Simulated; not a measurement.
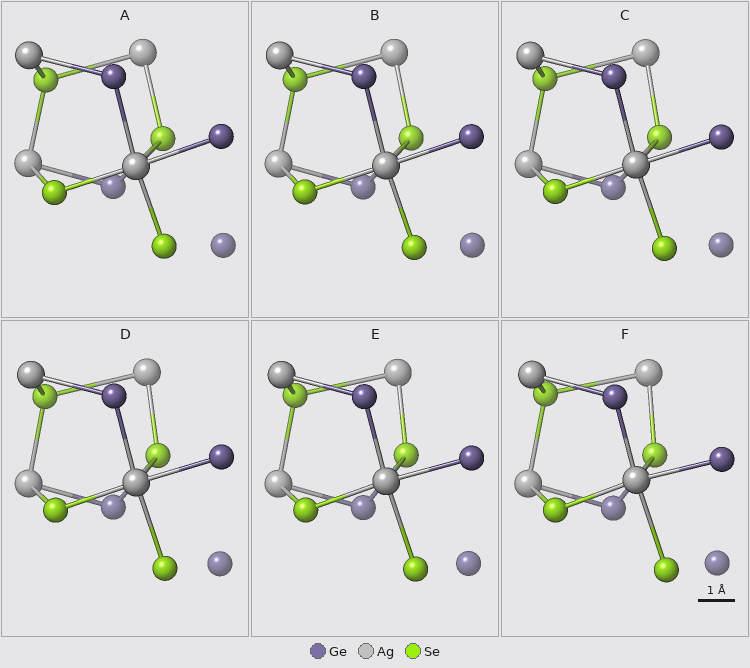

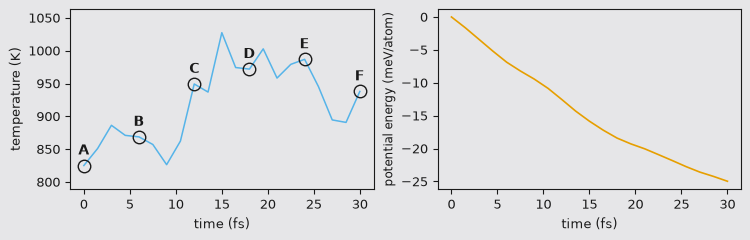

Molecular dynamics of a slab of composition AgGeSe (12 atoms in the cell), 30 fs long. Frames (A at 0 fs, B at 6 fs, C at 12 fs, D at 18 fs, E at 24 fs, F at 30 fs) and the history of the run. Style: ball-and-stick. Shown: the simulation cell, with the vacuum cut short, along the b axis. Bonds to atoms that aren't drawn are left out.

These are results of DFT, PAW plane waves, PBE, not measurements. Set-up: plane-wave cutoff 420 eV; k-point mesh 3 × 3 × 1; Fermi-Dirac smearing 0.1 eV; Langevin thermostat (NVT); set temperature 900 K; time step 1.5 fs.

The input:
```yaml
crystal:
  lattice:
    - [6.174355, 0.0, 0.0]
    - [-0.003574, -6.244478, 0.0]
    - [0.0, 0.0, 13.695071]
  atoms:
    - { symbol: Ge, position: [0.604569, 0.124681, 0.37502] }
    - { symbol: Ge, position: [0.106458, 0.878809, 0.029237] }
    - { symbol: Ge, position: [0.115614, 0.132154, 0.252518] }
    - { symbol: Ge, position: [0.60657, 0.869479, 0.149763] }
    - { symbol: Ag, position: [0.993295, 0.72776, 0.197571] }
    - { symbol: Ag, position: [0.502937, 0.253823, 0.191421] }
    - { symbol: Ag, position: [0.472186, 0.745256, 0.424056] }
    - { symbol: Ag, position: [0.989361, 0.26322, 0.418789] }
    - { symbol: Se, position: [0.375058, 0.372617, 0.027406] }
    - { symbol: Se, position: [0.91309, 0.621545, 0.368159] }
    - { symbol: Se, position: [0.874018, 0.363543, 0.137352] }
    - { symbol: Se, position: [0.381234, 0.632157, 0.247903] }
kpoints:
  mp_grid: { grid: [3, 3, 1] }
magnetization:
  spin_polarized: false
scf:
  occupations: { method: fermi_dirac, width: 0.1 }
hamiltonian:
  pseudopotentials: { kind: paw }
  xc: pbe
basis:
  ecutwfc: 420
  xc_grid: 2
md:
  timestep: 1.5
  n_steps: 20
  ensemble: nvt_langevin
  temperature: 900.0
  initial_velocities: maxwell_boltzmann
  seed: 752477
```

Launched with:
```bash
dft run input.yaml --threads 2 --pin off --max-ram 2560MiB --backend cpu --events-out ev --progress --plain --runs-dir out
```

> Describe the run.

In the second half of the run the atoms are, in the root-mean-square, this far from where they began (common drift taken out): Se 0.14 Å, Ag 0.11 Å, Ge 0.09 Å. The run lasts only 30 fs, too short to tell vibration from diffusion. The mean temperature in the second half is 961 K (standard deviation 40 K). The potential energy in the second half lies on average 20.8 meV per atom below the first frame.

The run behind this (12 atoms in its input) needed 3.7 min of wall time on 2 threads of Arm Neoverse V2. The host was shared, and the program was a development build.
